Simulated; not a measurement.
Input

```
crystal:
  periodic: [false, false, false]
  atoms:
    - {symbol: C, position_ang: [0.013280, -2.889518, -0.740377]}
    - {symbol: F, position_ang: [-1.993113, -0.195533, -2.261818]}
    - {symbol: Si, position_ang: [0.820622, -3.341742, -2.239017]}
    - {symbol: Zn, position_ang: [-1.042466, -1.498737, -1.451274]}
    - {symbol: H, position_ang: [0.024563, -3.216004, 0.308582]}
basis:
  gaussian:
    orbitals: def2-TZVPD
output: {forces: true, orbitals: {seedname: orbitals}}
magnetization:
  spin_polarized: true
  initial_magnetization: 1
hamiltonian:
  xc: pbe0
total_charge: -1
```

Launched as:

```sh
dft run input.yaml --threads 2 --pin off --max-ram 4350MiB --events-out events.jsonl --progress --plain --runs-dir runs
```

Geometry: r2SCAN-D4/def2-SVPD; the highest occupied orbital lies above zero, a sign that basis and functional describe the outermost electron poorly.

Method: isolated molecule in a Gaussian basis; Kohn-Sham density functional theory, functional PBE0.

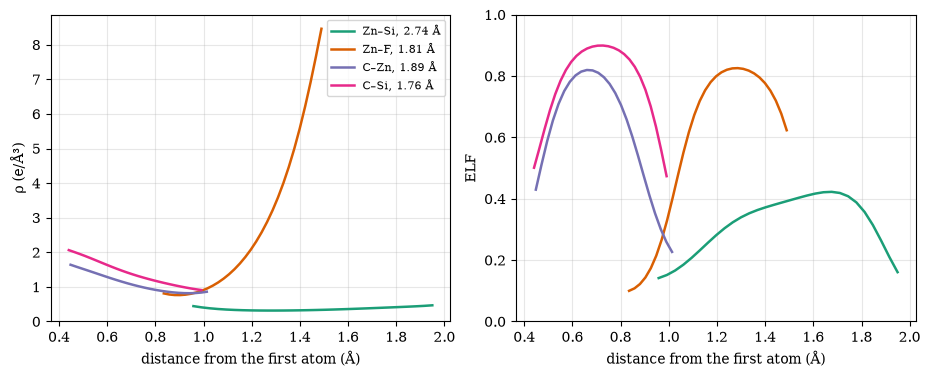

CHFSiZn (SMILES [F][Zn-]1[CH]=[Si]1) (charge −1, doublet). Total electron density and electron localisation function along straight lines between neighbouring atoms. The curves leave out the atomic cores.

What can be read from the curves?

Zn–Si (2.74 Å): the density is about 0.32 e/Å³ at the midpoint; the ELF is about 0.35 at the midpoint.
Zn–F (1.81 Å): ρ at the midpoint is about 0.76 e/Å³; the ELF peaks at about 0.85 in the valence shell of F, 0.5 Å from its nucleus, and is about 0.15 at the midpoint.
C–Zn (1.89 Å): ρ at the midpoint is about 0.82 e/Å³; the ELF peaks at about 0.80 in the valence shell of C, 0.7 Å from its nucleus, and is about 0.35 at the midpoint.
C–Si (1.76 Å): ρ is about 1 e/Å³ halfway; the ELF peaks at about 0.90 between the atoms: a covalent bond.

Cost: the run behind this (5 atoms in its input) took 7.5 s on 2 threads of Intel Xeon 6975P-C (Granite Rapids). The host was shared, and the program was a development build.
